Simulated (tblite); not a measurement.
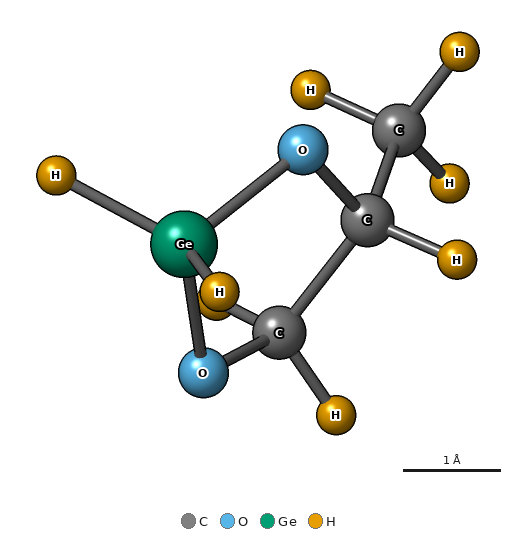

Figure 1. The starting structure (ball-and-stick view, seen at a tilt). Sticks mark near contacts. Bond lengths as drawn: C–C 1.52 to 1.54 Å, C–H 1.09 to 1.10 Å, C–O 1.41 to 1.42 Å, Ge–H 1.50 to 1.51 Å and Ge–O 1.77 Å.

## Molecular dynamics, with input and output: C$_{3}$H$_{8}$GeO$_{2}$ (part 1 of 2)

The run: molecular dynamics of C$_{3}$H$_{8}$GeO$_{2}$, SMILES C[C@@H]1C[O][GeH2][O]1. Method and program: GFN2-xTB Langevin dynamics, gas phase (tblite 0.8.0).

What the program printed:
```
t/fs     T/K      E/eV
    0.0   154.9   -560.48502
   25.0    96.6   -560.25544
   50.0   182.7   -560.25250
   75.0   154.6   -560.18924
  100.0   175.4   -560.10622
  125.0   161.3   -560.19934
  150.0   209.2   -560.19516
  175.0   182.1   -560.05294
  200.0   230.0   -560.20858
  225.0   229.4   -560.15024
  250.0   298.0   -560.27042
  275.0   247.4   -560.06204
  300.0   189.6   -559.89337
  325.0   144.1   -560.07451
  350.0   235.7   -560.13318
  375.0   268.1   -560.09109
  400.0   179.0   -559.96780
  425.0   209.5   -560.04090
  450.0   342.4   -560.03355
  475.0   387.2   -559.84516
  500.0   245.5   -559.80677
  525.0   311.8   -559.92105
  550.0   301.6   -560.00386
  575.0   378.2   -559.97207
  600.0   377.4   -559.96007
  625.0   323.6   -559.93203
  650.0   332.4   -560.09945
  675.0   355.4   -560.12373
  700.0   306.6   -559.98837
  725.0   191.0   -559.76126
  750.0   287.0   -559.89496
  775.0   217.7   -559.98075
  800.0   256.8   -559.88989
  825.0   183.0   -559.92875
  850.0   287.5   -560.05406
  875.0   259.3   -559.90939
  900.0   216.9   -559.85955
  925.0   212.4   -559.99148
  950.0   316.4   -560.17411
  975.0   257.8   -560.21412
 1000.0   242.0   -560.19766
```

Trajectory as extended XYZ (Å, eV, eV/Å), 33 of the 41 frames kept, from step=0 to step=40:
```
14
Properties=species:S:1:pos:R:3:forces:R:3 step=0 time_fs=0.0 energy=-560.48502 temperature=154.9
C    -1.7625    0.0779    0.6582    0.0004   0.0006  -0.0022
C    -0.4845    0.4711   -0.0640    0.0018  -0.0013   0.0014
C     0.0036   -0.6341   -1.0219   -0.0071  -0.0008  -0.0021
O     1.4089   -0.5646   -1.1455   -0.0049  -0.0035  -0.0027
Ge    2.1178    0.1903    0.2942   -0.0021   0.0032  -0.0007
O     0.5406    0.7156    0.8879    0.0047   0.0017   0.0005
H    -1.5970   -0.8264    1.2392    0.0045   0.0061   0.0037
H    -2.5556   -0.0970   -0.0640   -0.0018   0.0009  -0.0007
H    -2.0608    0.8745    1.3343   -0.0024  -0.0036  -0.0014
H    -0.6517    1.3931   -0.6355    0.0017  -0.0035   0.0017
H    -0.4307   -0.5112   -2.0162    0.0000   0.0030  -0.0067
H    -0.2844   -1.6133   -0.6248    0.0023  -0.0032   0.0017
H     2.7195   -0.7730    1.2816    0.0028  -0.0029   0.0038
H     3.0359    1.2966   -0.1458   -0.0001   0.0034   0.0038
14
Properties=species:S:1:pos:R:3:forces:R:3 step=1 time_fs=25.0 energy=-560.25544 temperature=96.6
C    -1.8256    0.1156    0.6326    0.7759  -1.6884  -1.2762
C    -0.5273    0.5090   -0.0628    0.3174  -0.6345  -0.6261
C    -0.0297   -0.6489   -1.0157    0.1181   1.6172  -1.4124
O     1.3951   -0.5635   -1.0986   -0.3943  -0.4313  -0.3651
Ge    2.1571    0.1831    0.2901   -1.2428   0.0525   0.4970
O     0.4922    0.6965    0.8905    0.6089   0.1450   0.1465
H    -1.6278   -0.7740    1.2224    0.0695   0.0065   0.3294
H    -2.5640   -0.1993   -0.1095   -0.0104   0.4553   0.0659
H    -2.1397    0.8939    1.2395   -0.7727   1.2694   0.9954
H    -0.6711    1.4520   -0.6419    0.1142  -0.5405   0.1814
H    -0.4230   -0.4948   -2.0775    0.3947  -0.0947   1.1767
H    -0.3341   -1.6271   -0.6999   -0.1329  -0.4000   0.4658
H     2.7292   -0.7618    1.3301   -0.0222   0.1422  -0.1509
H     3.0031    1.3139   -0.1805    0.1766   0.1014  -0.0273
14
Properties=species:S:1:pos:R:3:forces:R:3 step=2 time_fs=50.0 energy=-560.25250 temperature=182.7
C    -1.8396    0.1683    0.6051    0.1869   0.4640  -0.3919
C    -0.4740    0.5108   -0.0277   -0.4193  -0.3375   0.2309
C    -0.0241   -0.5991   -0.9551    0.6522   0.1425  -1.7037
O     1.4006   -0.5786   -1.1902   -0.6009   0.5935   0.9046
Ge    2.1404    0.1693    0.2841   -0.0568  -0.3785   0.1524
O     0.5310    0.6837    0.9498    0.5046   0.0071  -0.1301
H    -1.8344   -0.6932    1.2535    0.5160   0.0822   0.5782
H    -2.5324   -0.1503   -0.1775    0.0002   0.6319  -0.1172
H    -2.1545    1.0916    1.1149   -0.2591  -0.7116  -0.0689
H    -0.6105    1.4402   -0.5972    0.1614   0.0032   0.0261
H    -0.4894   -0.4949   -1.9500    0.0500   0.0398   0.2043
H    -0.2907   -1.5610   -0.5792   -0.1937  -0.7243   0.5225
H     2.7428   -0.9321    1.2026   -0.1945   0.4554  -0.2553
H     3.1334    1.2967   -0.0640   -0.3469  -0.2674   0.0482
14
Properties=species:S:1:pos:R:3:forces:R:3 step=4 time_fs=100.0 energy=-560.10622 temperature=175.4
C    -1.8447    0.3344    0.6362    0.8491  -1.2848  -2.7273
C    -0.4319    0.5764    0.0103   -1.0328  -0.1244  -0.4995
C    -0.0290   -0.5216   -1.0414    0.4774   0.1996   0.7762
O     1.3679   -0.4258   -1.2774    0.3824   0.2628   0.8526
Ge    2.1366    0.1059    0.2923   -0.3832   1.4405  -0.7706
O     0.5487    0.5292    1.0185    0.3353  -0.0944  -0.1799
H    -1.7269   -0.5468    1.2208   -0.2175  -0.4779   0.7830
H    -2.5165    0.0529   -0.2331    0.4948   0.5655   1.0297
H    -2.2139    1.1592    1.1755   -0.2361   0.7253   0.4827
H    -0.4732    1.5582   -0.5041    0.3666  -0.2608   0.1913
H    -0.4599   -0.4027   -2.0302   -0.5169  -0.1257   0.1796
H    -0.1729   -1.5032   -0.5601   -0.6017   0.1842  -0.4295
H     2.8927   -0.8209    1.1634    0.0918  -0.3335   0.1486
H     2.8161    1.4687   -0.0515   -0.0092  -0.6764   0.1631
14
Properties=species:S:1:pos:R:3:forces:R:3 step=5 time_fs=125.0 energy=-560.19934 temperature=161.3
C    -1.8490    0.3476    0.5471    0.2339  -0.7273  -0.4416
C    -0.4385    0.5312    0.0207   -0.1297   1.6784   0.1265
C    -0.0600   -0.3623   -1.1054    0.4436  -1.4310  -0.4119
O     1.3376   -0.3888   -1.1944    0.9874  -0.0137  -0.4679
Ge    2.1417    0.0985    0.3038   -0.0523  -1.5994   0.2550
O     0.5837    0.4241    1.0221   -0.8536   0.3116   0.3854
H    -1.8591   -0.5534    1.1356   -0.2760  -0.3663   0.2278
H    -2.5691    0.2633   -0.2904    0.5071   0.1070   0.5002
H    -2.0806    1.1808    1.1688   -0.3650   0.4725   0.4127
H    -0.4311    1.5636   -0.3937    0.3343  -0.1086   0.2171
H    -0.3800    0.0197   -2.0624   -0.5782  -0.0638  -0.3067
H    -0.3989   -1.4079   -0.9299   -0.1286   0.4967  -0.1766
H     2.8322   -1.1517    0.9629   -0.3906   0.6223  -0.1820
H     3.0991    1.1907    0.1118    0.2679   0.6214  -0.1380
14
Properties=species:S:1:pos:R:3:forces:R:3 step=6 time_fs=150.0 energy=-560.19516 temperature=209.2
C    -1.8014    0.3493    0.5468    0.1528  -0.3419   1.4113
C    -0.3914    0.6322    0.0482   -0.8758   0.4477  -0.5585
C    -0.0365   -0.2698   -1.1521    0.2519  -0.1507  -0.7812
O     1.3956   -0.3797   -1.3215   -0.7331   0.3365   1.5567
Ge    2.1307    0.0691    0.3196   -0.9728   0.4133  -0.8375
O     0.5061    0.3697    1.0860    1.0993   0.1944  -0.4643
H    -1.7525   -0.6199    1.1001   -0.3253   0.6804  -0.5054
H    -2.4967    0.3209   -0.2616   -0.3644  -0.2232  -0.4961
H    -2.1590    1.1248    1.2590    0.4522  -0.4720  -0.3914
H    -0.3870    1.6985   -0.2794    0.4442  -0.3775   0.1522
H    -0.3783    0.1484   -2.1178   -0.1844  -0.1235   0.4840
H    -0.5226   -1.2624   -0.9958    0.5712   0.4441  -0.1249
H     2.6206   -1.1007    1.0169    0.5333  -0.6230   0.4435
H     2.9782    1.3093    0.1024   -0.0491  -0.2046   0.1114
14
Properties=species:S:1:pos:R:3:forces:R:3 step=8 time_fs=200.0 energy=-560.20858 temperature=230.0
C    -1.7999    0.3106    0.4290   -0.3323   0.6011   0.0640
C    -0.3805    0.6820    0.0412   -0.6689  -1.7164  -0.0043
C     0.0079   -0.0432   -1.2572    0.6875   0.2382   0.0704
O     1.4367   -0.2022   -1.2878   -0.4572   0.2502   0.1915
Ge    2.1169    0.0174    0.3513   -0.6435  -0.1630   0.2583
O     0.4734    0.2258    1.0960    0.5298   0.5998  -0.9738
H    -1.8717   -0.7638    0.5544   -0.2523   0.0983   0.0181
H    -2.5675    0.7332   -0.2282    0.3815  -0.4954  -0.3983
H    -1.9883    0.8354    1.3461   -0.0970  -0.1905   0.8681
H    -0.3505    1.7263   -0.1059    0.4750   1.3641  -0.0079
H    -0.2881    0.5139   -2.1527    0.0339   0.0082   0.1582
H    -0.5040   -1.0054   -1.2534    0.2805  -0.2367  -0.1471
H     2.6332   -1.2680    0.8509    0.2347  -0.4180   0.1603
H     3.0774    1.1622    0.6090   -0.1717   0.0601  -0.2575
14
Properties=species:S:1:pos:R:3:forces:R:3 step=9 time_fs=225.0 energy=-560.15024 temperature=229.4
C    -1.8413    0.4181    0.4553   -0.1183  -0.4889  -2.0493
C    -0.3742    0.7088    0.1179   -1.0476  -1.3647  -1.2888
C     0.0313    0.1304   -1.2625    0.0160  -0.0465  -0.3639
O     1.4406   -0.0831   -1.2928   -0.5199  -0.0688  -0.0439
Ge    2.1098   -0.0743    0.3532    0.3971   0.3812  -0.0562
O     0.5180    0.2345    1.0474    0.4986  -0.4612   1.2732
H    -2.1394   -0.6308    0.2788    0.3880   0.4157   0.6504
H    -2.4738    0.9955   -0.2330    0.2627  -0.0498  -0.1510
H    -2.0663    0.8188    1.3905   -0.2492  -0.0326   1.7040
H    -0.3218    1.7449    0.0042    0.4246   2.0354   0.1367
H    -0.2395    0.8312   -2.0673    0.1864  -0.1105   0.1808
H    -0.5041   -0.8050   -1.4562    0.1644  -0.1215   0.0787
H     2.7727   -1.3517    0.9113   -0.3282   0.3789  -0.2007
H     2.9768    1.2060    0.3863   -0.0747  -0.4669   0.1300
14
Properties=species:S:1:pos:R:3:forces:R:3 step=10 time_fs=250.0 energy=-560.27042 temperature=298.0
C    -1.8171    0.4734    0.4524   -1.0243  -0.0924   0.0788
C    -0.3864    0.7940    0.1099    0.4434  -0.4655  -0.0615
C     0.0429    0.2694   -1.2920   -1.1519  -0.6158   0.9012
O     1.3935   -0.0152   -1.2465    1.0137   0.1372  -1.0496
Ge    2.1190   -0.1332    0.3405   -1.0627  -0.7661   0.6096
O     0.5017    0.2307    1.0814    0.1108   0.2402  -0.2519
H    -2.0339   -0.5897    0.2888    0.2564   0.1616   0.4394
H    -2.5332    0.9918   -0.2066    0.4938   0.1095   0.1669
H    -2.0469    0.7786    1.4903    0.1953  -0.3603  -0.5271
H    -0.2457    1.8728    0.0658    0.0647   0.2866   0.2852
H    -0.2543    1.0397   -1.9856    0.4507   0.2756  -0.6255
H    -0.5055   -0.6531   -1.5674    0.0558   0.2331   0.2265
H     2.5322   -1.5569    0.7932   -0.1552   0.5091  -0.2202
H     3.1642    0.8939    0.5190    0.3095   0.3473   0.0282
14
Properties=species:S:1:pos:R:3:forces:R:3 step=11 time_fs=275.0 energy=-560.06204 temperature=247.4
C    -1.8123    0.5704    0.4632    0.3232  -0.3024   1.4167
C    -0.3843    0.8730    0.1396    2.2107   0.2031  -0.8412
C     0.0956    0.3676   -1.2882   -2.6518  -0.6752   0.4374
O     1.4134    0.0268   -1.3454    1.3890   0.4278   0.7036
Ge    2.1002   -0.1843    0.3532   -0.7033  -0.0008  -0.3984
O     0.5026    0.1953    1.0766   -0.2084   0.7697  -0.4212
H    -1.9637   -0.5026    0.4505    0.1120  -0.2628   0.3480
H    -2.4709    0.9381   -0.2792   -0.5596   0.8397  -0.4532
H    -2.0063    0.9722    1.4940   -0.1671  -0.3892  -1.0779
H    -0.1798    2.0041    0.0990   -0.2092  -1.2962   0.5691
H    -0.2413    1.1463   -1.9723    0.5856   0.1231  -0.4323
H    -0.4993   -0.5535   -1.5531    0.1905   0.5778   0.2595
H     2.4776   -1.6160    0.5395   -0.1007  -0.2563   0.0711
H     3.2743    0.6758    0.7885   -0.2108   0.2416  -0.1813
14
Properties=species:S:1:pos:R:3:forces:R:3 step=12 time_fs=300.0 energy=-559.89337 temperature=189.6
C    -1.6994    0.6008    0.4356   -0.3490  -0.0740  -0.0659
C    -0.2850    0.9057    0.0803    0.8228   1.5176  -0.1192
C     0.1439    0.4645   -1.3392   -0.3274   0.8002   0.1460
O     1.5073    0.1065   -1.2464   -0.3936   0.1984  -1.5006
Ge    2.0278   -0.2549    0.3700    0.7399  -0.3441   0.0603
O     0.5363    0.2673    1.0342   -0.6877   0.1946   0.4796
H    -1.9645   -0.4430    0.5171    0.5110  -0.4335  -0.0409
H    -2.2863    0.9956   -0.3488   -0.9980   0.6513  -0.6213
H    -1.9213    1.0498    1.3777   -0.3031   0.4072   0.5309
H    -0.0992    2.0976    0.0826   -0.3584  -2.1659   0.3765
H    -0.1060    1.3109   -2.0394    0.9558  -0.5293   0.4149
H    -0.4511   -0.3519   -1.7141   -0.1893  -0.7124   0.1191
H     2.3167   -1.7778    0.6202   -0.0311   0.8376  -0.0239
H     2.9399    0.9065    0.6031    0.6082  -0.3476   0.2444
14
Properties=species:S:1:pos:R:3:forces:R:3 step=14 time_fs=350.0 energy=-560.13318 temperature=235.7
C    -1.7668    0.7517    0.1995   -0.3927   0.0062   1.2824
C    -0.2581    0.9790    0.0509   -0.2053   1.6903   0.6550
C     0.1833    0.5120   -1.3320    0.5174  -0.6514   1.3667
O     1.5631    0.1763   -1.2199   -0.2872   0.1505  -0.9326
Ge    2.0193   -0.3363    0.4027   -0.4066  -0.5845  -0.1158
O     0.5242    0.3758    1.0746   -0.2940  -0.4514  -0.1573
H    -1.9513   -0.3040    0.4884    0.0841   0.4883  -0.6388
H    -2.3306    1.0540   -0.7196    0.6198  -0.3387   0.9662
H    -2.1300    1.3184    1.1002    0.1874  -0.2350  -1.0043
H    -0.0328    2.0921    0.1724   -0.3952  -0.9408  -0.3808
H    -0.0169    1.3288   -1.9932    0.3080   0.1659  -0.8259
H    -0.4218   -0.3711   -1.5505    0.1719  -0.0453  -0.4210
H     1.9882   -1.9271    0.5464    0.1233   0.9242   0.0514
H     3.2920    0.4202    0.6755   -0.0309  -0.1781   0.1549
14
Properties=species:S:1:pos:R:3:forces:R:3 step=15 time_fs=375.0 energy=-560.09109 temperature=268.1
C    -1.7403    0.7037    0.2272    0.8259  -0.6063  -0.8453
C    -0.2559    1.0707    0.0248   -0.3618  -2.1182   0.4293
C     0.2358    0.4373   -1.3155   -0.3041  -1.0219   0.8736
O     1.6582    0.1901   -1.2523   -1.4328  -0.0758   0.0408
Ge    1.9873   -0.3421    0.4111    0.1772   0.2085   0.4357
O     0.5116    0.4472    1.0417    0.3251  -0.2206   0.2718
H    -1.7755   -0.3559    0.5027   -0.1456   0.2025  -0.2276
H    -2.1777    0.8792   -0.7480   -0.5147  -0.1562  -0.0172
H    -2.2732    1.2503    0.9666   -0.0293   0.5926   0.5691
H    -0.1284    2.1188    0.1252    0.3100   1.0303  -0.3561
H     0.0196    1.1430   -2.0749    0.0482   0.3966  -1.1040
H    -0.3879   -0.5467   -1.4781    1.2450   1.5311   0.1806
H     2.0157   -1.8826    0.6340   -0.0676   0.5558  -0.0870
H     3.1613    0.4462    0.9782   -0.0756  -0.3184  -0.1634
14
Properties=species:S:1:pos:R:3:forces:R:3 step=16 time_fs=400.0 energy=-559.96780 temperature=179.0
C    -1.6820    0.6966    0.2272    0.3632  -0.7056  -0.8894
C    -0.2552    1.0300   -0.0734    0.6888  -2.5976   1.0696
C     0.2881    0.4077   -1.3786   -0.8370   0.4047  -1.0806
O     1.6591    0.1797   -1.2252    0.0417  -0.5691  -0.0738
Ge    1.9587   -0.3287    0.4405    0.0231   0.3596  -0.1631
O     0.5350    0.4743    1.0366   -0.3854   0.6850  -0.5527
H    -1.7031   -0.3453    0.4622   -0.2632  -0.7093   0.4032
H    -2.1917    0.8150   -0.7018   -0.8956   0.3818  -0.4173
H    -2.0670    1.2730    1.0275   -0.3943   0.4762   0.5115
H    -0.1419    2.0472   -0.0327    0.6225   2.5665  -0.1944
H     0.2446    1.1650   -2.2140   -0.3852  -0.6929   0.5859
H    -0.3524   -0.5271   -1.6854    1.2431   1.3017   0.5933
H     1.6570   -1.7246    0.6234   -0.0870  -1.2810   0.1377
H     3.3166    0.0294    0.8921    0.2654   0.3801   0.0701
14
Properties=species:S:1:pos:R:3:forces:R:3 step=18 time_fs=450.0 energy=-560.03355 temperature=342.4
C    -1.7654    0.5874    0.1013    1.0476  -0.7523  -1.4891
C    -0.2880    1.0567   -0.0013   -0.4174  -0.6347  -1.5909
C     0.3182    0.5257   -1.3620    0.6727   1.6174   0.3969
O     1.6825    0.1892   -1.2027    0.1911   0.0372   0.0857
Ge    1.9885   -0.3375    0.4525   -0.9075  -0.0294   0.3629
O     0.4410    0.4897    0.9888    1.5989  -1.0711   1.7479
H    -1.7726   -0.5499   -0.0507   -0.1154   1.5679   0.4603
H    -2.2633    1.0473   -0.7709   -0.2104  -0.2070   0.7269
H    -2.1668    0.8607    1.0590   -0.2796   0.0366   0.0552
H    -0.1474    2.1187    0.0620   -0.4139   0.8643  -0.0738
H     0.2835    1.2203   -2.2153   -0.2111  -0.0028   0.4052
H    -0.2428   -0.3277   -1.5512   -0.8762  -1.6768  -0.7802
H     1.7477   -1.8075    0.6877   -0.0346  -0.1309  -0.0999
H     3.2828    0.0270    1.1341   -0.0440   0.3815  -0.2071
14
Properties=species:S:1:pos:R:3:forces:R:3 step=19 time_fs=475.0 energy=-559.84516 temperature=387.2
C    -1.7637    0.5176    0.0309    3.5383  -0.7317   0.7709
C    -0.2406    0.9502   -0.0172   -1.0549   1.5583  -0.1220
C     0.3329    0.6310   -1.4137    0.7994   0.9081   1.5311
O     1.6230    0.1799   -1.1985    1.0605  -0.8468  -0.3272
Ge    1.9657   -0.3173    0.4739    0.6918  -0.1456  -0.9564
O     0.5137    0.4155    1.0304   -0.2902  -1.0385   0.6623
H    -1.7663   -0.5376   -0.2637   -0.3823   0.3888  -0.0805
H    -2.2407    1.1831   -0.6045   -1.2377   0.7262  -0.8640
H    -1.9692    0.5968    1.0662   -0.9502   0.1355   0.7567
H    -0.0323    2.0342    0.1945   -1.1807  -0.2914  -0.6543
H     0.4566    1.5494   -1.9519   -0.3783   0.5514  -0.6696
H    -0.2633   -0.0666   -1.9263   -0.7222  -0.9503  -0.7326
H     1.9444   -1.8044    0.5946    0.0368  -0.2176   0.2266
H     3.2860    0.3780    0.5825    0.0697  -0.0466   0.4589
14
Properties=species:S:1:pos:R:3:forces:R:3 step=20 time_fs=500.0 energy=-559.80677 temperature=245.5
C    -1.7067    0.4221    0.0023    0.4498   1.7964   0.7169
C    -0.3249    1.0267   -0.0193    2.0948   0.5535   0.3358
C     0.4315    0.7197   -1.3816   -0.9831  -0.6389   0.5903
O     1.7052    0.1244   -1.2532   -0.1674   0.0519   1.0751
Ge    1.9652   -0.3023    0.4734   -0.1458  -0.5861   0.6645
O     0.3806    0.3480    1.0182    0.7712  -0.2540  -0.3046
H    -1.5536   -0.6234   -0.1609   -0.5064  -0.4647  -0.5842
H    -2.2923    1.0273   -0.7258   -0.1935  -1.0269   0.8464
H    -1.9170    0.5321    1.0876   -0.9850   0.0579  -0.8735
H    -0.2417    2.1404    0.3004   -0.5273  -1.4175  -0.9254
H     0.5706    1.6222   -1.9316   -0.1698   0.5786  -0.6235
H    -0.2311   -0.0210   -1.8744    0.3455   0.5363  -0.2952
H     2.1069   -1.8809    0.8300   -0.1137   0.9917  -0.3593
H     2.9707    0.5536    1.2351    0.1305  -0.1782  -0.2633
14
Properties=species:S:1:pos:R:3:forces:R:3 step=21 time_fs=525.0 energy=-559.92105 temperature=311.8
C    -1.7576    0.3834   -0.0932    0.6267   0.3693  -0.4743
C    -0.3739    0.9168   -0.1019    2.6714   1.4164   0.9122
C     0.4909    0.8019   -1.4496   -1.0742  -0.1500   1.2357
O     1.6624    0.0988   -1.1291    0.1966   0.1895  -1.7056
Ge    1.9788   -0.2691    0.5202   -0.4707   0.0780  -0.3318
O     0.3900    0.2472    0.9368   -0.9969   0.5888   0.2980
H    -1.6899   -0.6873   -0.1355   -0.4044  -0.3995  -0.4199
H    -2.1607    0.8999   -0.9603   -0.9681  -0.5037   0.2379
H    -2.1426    0.6694    0.8665   -0.7824   0.0998   0.0971
H    -0.3983    2.0245    0.2169    0.0444  -1.2137  -0.5376
H     0.7409    1.8183   -1.7699   -0.0624  -0.2102  -0.2125
H    -0.1311    0.2690   -2.2035    0.6281   0.2183   0.2876
H     2.1223   -1.7001    0.6074    0.0453  -1.1091   0.2110
H     3.1552    0.4348    1.0076    0.5466   0.6261   0.4023
```

Run time: the tblite run behind this (14 atoms in its input) took 36 s on one thread (processor not recorded).
